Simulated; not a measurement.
K₂Y₃Rh (6 atoms in the cell), run with an electronic-structure code.

```
crystal:
  lattice:
    - [6.3155265563, 0.0, 0.0]
    - [-3.1577632782, 5.4694064361, 0.0]
    - [0.0, 0.0, 6.6387606436]
  atoms:
    - { symbol: K, position: [0.3333333333, 0.6666666667, 0.0] }
    - { symbol: K, position: [0.6666666667, 0.3333333333, 0.0] }
    - { symbol: "Y", position: [0.5, 0.0, 0.5] }
    - { symbol: "Y", position: [0.5, 0.5, 0.5] }
    - { symbol: "Y", position: [0.0, 0.5, 0.5] }
    - { symbol: Rh, position: [0.0, 0.0, 0.0] }
basis:
  ecutwfc: 420
kpoints:
  mp_grid: { grid: [6, 6, 6] }
hamiltonian:
  xc: pbe
scf:
  occupations: { method: gaussian, width: 5.0 }
  max_iter: 80
output:
  forces: true
  eigenvalues: true
  stress: true
```

Command:
```bash
dft run input.yaml --threads 1 --pin off --max-ram 2560MiB --backend cpu --events-out ev --progress --plain --runs-dir out
```

### What does the convergence history look like?

The run converged; it took 10 iterations. The residual falls at every step. The input holds a fault (a smearing of electronvolts). The SCF closed all the same, which doesn't make the results meaningful for the real system.

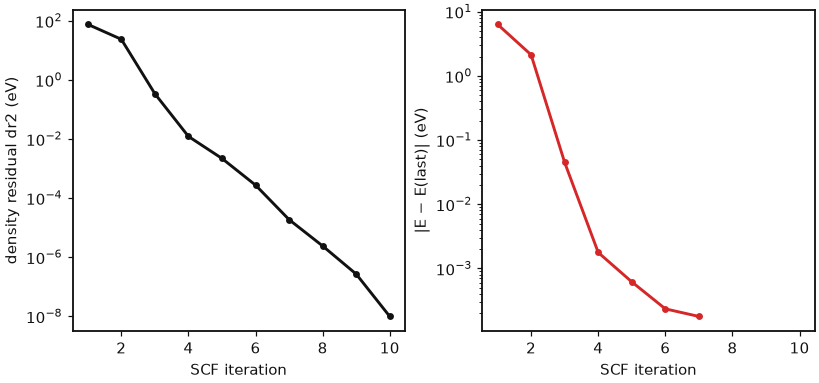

SCF iterations of a calculation: density residual dr2, distance of the Harris–Foulkes energy from its last value. Energy differences below 3 × 10⁻⁶ eV aren't drawn. The starting density is a sum of atomic densities corrected by a trained network.

Cost: the run behind this (6 atoms in its input) took 47 s (wall time) on one thread of Intel Xeon at 2.7 GHz, with a peak memory of 0.84 GiB. The host was shared, so the time is rough. The program was a development build.
